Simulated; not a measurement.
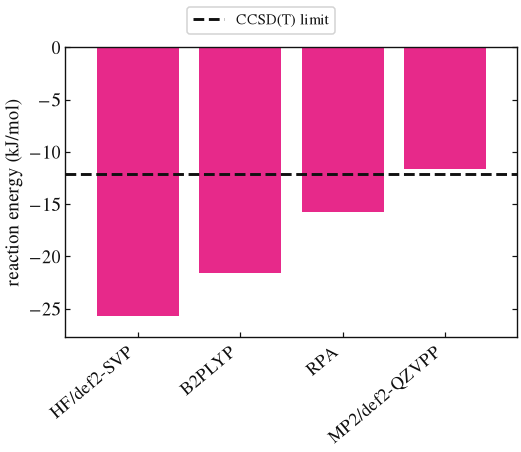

Electronic reaction energy of CH₄F₂GeO (C[O][GeH]([F])[F]) + HF (F) → GeHF₃ ([F][GeH]([F])[F]) + CH₄O (CO) (SMILES in brackets) at several levels (functionals in def2-TZVPP unless a basis is named), isolated molecules at PBE0-D4 triple-zeta geometries, minima by their frequencies, no zero-point or thermal terms. The line is frozen-core CCSD(T) at the basis limit (MP2 extrapolated from triple and quadruple zeta, plus CCSD(T) less MP2 in a smaller set). B2PLYP and RPA hold a correlation term that converges slowly with the basis, so part of the distance to the limit is basis error. No dispersion term is added to B2PLYP. The distance of HF/def2-SVP and MP2/def2-QZVPP to the limit includes basis error.

What do zero-point energy and temperature add?

Zero-point change 5.5 kJ/mol; at 298.15 K and 1 bar the CCSD(T) limit plus thermal terms gives an enthalpy of reaction of −9.9 and a free energy of −11.4 kJ/mol (harmonic PBE0-D4 modes, ideal gas).

What range do the values span, the line included?

From −25.7 kJ/mol (HF/def2-SVP) to −11.6 kJ/mol (MP2/def2-QZVPP).

Known limits of this run: no scalar relativity up to krypton; outer-core shells are correlated without core-valence functions, which makes the correlated values less sure; one conformer of each flexible molecule.
